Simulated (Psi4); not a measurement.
**MgHF (SMILES [F][MgH]): r2SCAN/def2-TZVPPD**

Aim: the vertical singlet–triplet gap of MgHF at r2SCAN/def2-TZVPPD, from 2 runs. 

The calculation is run with Psi4 1.11.

3 further runs of the same task are left out: 1 that didn't finish, 2 set aside as unsound or not needed.

**1. The structure to begin with**

MgHF: 3 atoms, total charge 0, spin state singlet. As SMILES, `[F][MgH]`. The coordinates come from a PBE0-D4/def2-TZVP relaxation.

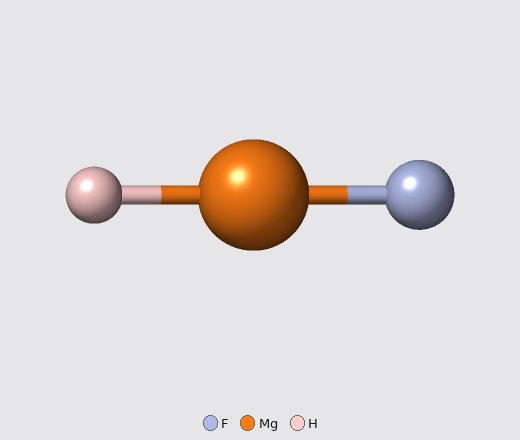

The structure, seen from a chosen angle (fluorine light blue, magnesium orange, hydrogen pink).

**2. Energy and forces at r2SCAN/def2-TZVPPD**

job.py

```python
import psi4

psi4.set_memory(1600000000)
psi4.set_num_threads(1)
psi4.core.set_output_file('output.dat', False)

geom = psi4.geometry("""
0 1
F     -2.60517644     1.49704104    -1.27575411
Mg     0.02740103    -0.06122713     0.00831479
H      2.55717739    -1.55864611     1.24230595
units bohr
symmetry c1
no_reorient
no_com
""")

psi4.set_options({
    'basis': 'def2-TZVPPD',
    'puream': True,
    'e_convergence': 1e-09,
    'd_convergence': 1e-08,
    'scf_type': 'pk',
    'dft_radial_points': 99,
    'dft_spherical_points': 590,
})

energy_value, wavefunction = psi4.gradient('r2scan', molecule=geom, return_wfn=True)
psi4.oeprop(wavefunction, 'QUADRUPOLE', 'WIBERG_LOWDIN_INDICES', 'LOWDIN_CHARGES')
print('gradient / Eh bohr^-1')
print(energy_value.np.round(6))
print(f'energy = {wavefunction.energy():.10f} Eh')
for k, v in sorted(psi4.core.scalar_variables().items()):
    print(f'{k:45s} {v:18.10f}')
```

On the command line:

```console
$ python job.py
```

output.dat:

```text
[...]
  Running in c1 symmetry.
[...]
  Nuclear repulsion =   37.699329835983299
[...]
  Multiplicity = 1
[...]
  Nalpha       = 11
  Nbeta        = 11
[...]
    Number of basis functions: 92
[...]
   @RKS iter   1:  -300.38034430010129   -4.51092e-01   7.58338e-03 ADIIS/DIIS
[...]
   @RKS iter  11:  -300.54592314729240   -1.30740e-12   1.69961e-09 DIIS
[...]
    Orbital Energies [Eh]
    ---------------------
    Doubly Occupied:
       1A    -46.571380     2A    -24.393200     3A     -3.059736
       4A     -1.793445     5A     -1.793445     6A     -1.783442
       7A     -1.033093     8A     -0.334368     9A     -0.308389
      10A     -0.308389    11A     -0.267218
[...]
  @RKS Final Energy:  -300.54592314729240
   => Energetics <=
    Nuclear Repulsion Energy =             37.6993298359832991
    One-Electron Energy =                -495.6666158300550364
    Two-Electron Energy =                 184.7537069445353666
    DFT Exchange-Correlation Energy =     -27.3323440977559677
    Empirical Dispersion Energy =           0.0000000000000000
    VV10 Nonlocal Energy =                  0.0000000000000000
    Total Energy =                       -300.5459231472923989
[...]
  -Total Gradient:
     Atom            X                  Y                   Z
    ------   -----------------  -----------------  -----------------
       1        0.001152927388    -0.000682439510     0.000562562509
       2       -0.000830793447     0.000491764689    -0.000405647384
       3       -0.000322569334     0.000190932554    -0.000157129257
[...]
 Multipole Moments:
 ------------------------------------------------------------------------------------
     Multipole            Electronic (a.u.)      Nuclear  (a.u.)        Total (a.u.)
 ------------------------------------------------------------------------------------
 L = 1.  Multiply by 2.5417464519 to convert [e a0] to [Debye]
 Dipole X            :         20.9888553          -20.5605982            0.4282571
 Dipole Y            :        -11.4334902           11.1799977           -0.2534925
 Dipole Z            :         10.3485577          -10.1397036            0.2088542
 Magnitude           :                                                    0.5397061
 L = 2.  Multiply by 1.3450342976 to convert [e a0^2] to [Debye ang]
 Quadrupole XX       :        -84.4565985           67.6306646          -16.8259340
 Quadrupole XY       :         43.2036196          -39.1063713            4.0972483
[...]
```

Standard output:

```text
gradient / Eh bohr^-1
[[ 0.001153 -0.000682  0.000563]
 [-0.000831  0.000492 -0.000406]
 [-0.000323  0.000191 -0.000157]]
energy = -300.5459231473 Eh
CURRENT ENERGY                                   -300.5459231473
CURRENT REFERENCE ENERGY                         -300.5459231473
DD SOLVATION ENERGY                                 0.0000000000
DFT FUNCTIONAL TOTAL ENERGY                      -300.5459231473
DFT TOTAL ENERGY                                 -300.5459231473
DFT VV10 ENERGY                                     0.0000000000
DFT XC ENERGY                                     -27.3323440978
GRID ELECTRONS ALPHA                               11.0000001291
GRID ELECTRONS BETA                                11.0000001291
GRID ELECTRONS TOTAL                               22.0000002582
NUCLEAR REPULSION ENERGY                           37.6993298360
ONE-ELECTRON ENERGY                              -495.6666158301
PCM POLARIZATION ENERGY                             0.0000000000
PE ENERGY                                           0.0000000000
SCF ITERATION ENERGY                             -300.5459231473
SCF ITERATIONS                                     11.0000000000
SCF TOTAL ENERGY                                 -300.5459231473
TWO-ELECTRON ENERGY                               184.7537069445
XC GRID RADIAL POINTS                              99.0000000000
XC GRID SPHERICAL POINTS                          590.0000000000
XC GRID TOTAL POINTS                           169709.0000000000
```

Wall time 24 s (1 thread of AMD EPYC 7R43 (Zen 3), shared host); peak memory 0.79 GiB.

**3. The triplet**

fhmg.dat

```
memory 1600 mb

molecule {
  0 3
  F     -2.60517644     1.49704104    -1.27575411
  Mg     0.02740103    -0.06122713     0.00831479
  H      2.55717739    -1.55864611     1.24230595
  units bohr
  symmetry c1
}

set globals {
  basis                def2-TZVPPD
  reference            uks
  puream               true
  e_convergence        1e-09
  d_convergence        1e-08
  scf_type             pk
  dft_radial_points    99
  dft_spherical_points 590
  maxiter              200
}

gradient("r2scan")
print_variables()
```

On the command line:

```console
$ psi4 -n 1 fhmg.dat fhmg.out
```

fhmg.out:

```text
[...]
  Running in c1 symmetry.
[...]
  Nuclear repulsion =   37.699329835983306
[...]
  Multiplicity = 3
[...]
  Nalpha       = 12
  Nbeta        = 10
[...]
    Number of basis functions: 92
[...]
   @UKS iter   1:  -300.17369767604464   -2.44445e-01   7.87537e-03 DIIS/ADIIS
[...]
   @UKS iter  15:  -300.35704502522401   -5.45697e-12   3.11139e-09 DIIS
[...]
   @S^2 Observed:                2.002745064E+00
[...]
    Orbital Energies [Eh]
    ---------------------
    Alpha Occupied:
       1A    -46.593405     2A    -24.393714     3A     -3.077484
       4A     -1.809297     5A     -1.808079     6A     -1.808079
       7A     -1.031551     8A     -0.451213     9A     -0.337429
      10A     -0.301070    11A     -0.301070    12A     -0.118898
    Alpha Virtual:
      13A     -0.076557    14A     -0.076557    15A      0.019507
      16A      0.061893    17A      0.068997    18A      0.068997
      19A      0.079969    20A      0.080010    21A      0.110710
      22A      0.110710    23A      0.138052    24A      0.163581
      25A      0.177208    26A      0.190729    27A      0.190729
[...]
  @UKS Final Energy:  -300.35704502522401
   => Energetics <=
    Nuclear Repulsion Energy =             37.6993298359833062
    One-Electron Energy =                -495.1970852811352302
    Two-Electron Energy =                 184.4106706061573675
    DFT Exchange-Correlation Energy =     -27.2699601862294472
    Empirical Dispersion Energy =           0.0000000000000000
    VV10 Nonlocal Energy =                  0.0000000000000000
    Total Energy =                       -300.3570450252240107
[...]
 Multipole Moments:
 ------------------------------------------------------------------------------------
     Multipole            Electronic (a.u.)      Nuclear  (a.u.)        Total (a.u.)
 ------------------------------------------------------------------------------------
 L = 1.  Multiply by 2.5417464519 to convert [e a0] to [Debye]
 Dipole X            :         -0.0000005           -0.0000002           -0.0000008
 Dipole Y            :          0.0000587            0.0000295            0.0000882
 Dipole Z            :         -1.1635344            3.2438015            2.0802671
 Magnitude           :                                                    2.0802671
[...]
  -Total Gradient:
     Atom            X                  Y                   Z
    ------   -----------------  -----------------  -----------------
       1        0.000000006841    -0.000000770090     0.012759810802
       2       -0.000000023794     0.000002807642     0.052323744269
       3        0.000000016893    -0.000002031066    -0.064993317432
[...]
```

Run time: 45 s. Hardware: 1 thread of AMD EPYC 7R43 (Zen 3), shared host; peak memory 0.79 GiB.

**4. What came out**

Level: r2SCAN/def2-TZVPPD.

| quantity | value |
| --- | --- |
| singlet: total energy | -300.54592 Eh |
| singlet: dipole moment | 1.37 D |
| singlet: HOMO energy | -7.27 eV |
| singlet: LUMO energy | -1.11 eV |
| singlet: HOMO–LUMO gap | 6.16 eV |
| singlet: largest force on an atom | 0.075 eV/Å |
| triplet: total energy | -300.35705 Eh |
| triplet: dipole moment | 5.29 D |
| triplet: HOMO energy (highest over α and β) | -3.24 eV |
| triplet: ⟨S²⟩ | 2.003 |
| triplet: largest force on an atom | 3.342 eV/Å |
| vertical energy of the triplet above the singlet | 5.140 eV |

At this shape the triplet lies 5.14 eV (119 kcal/mol) above the singlet.
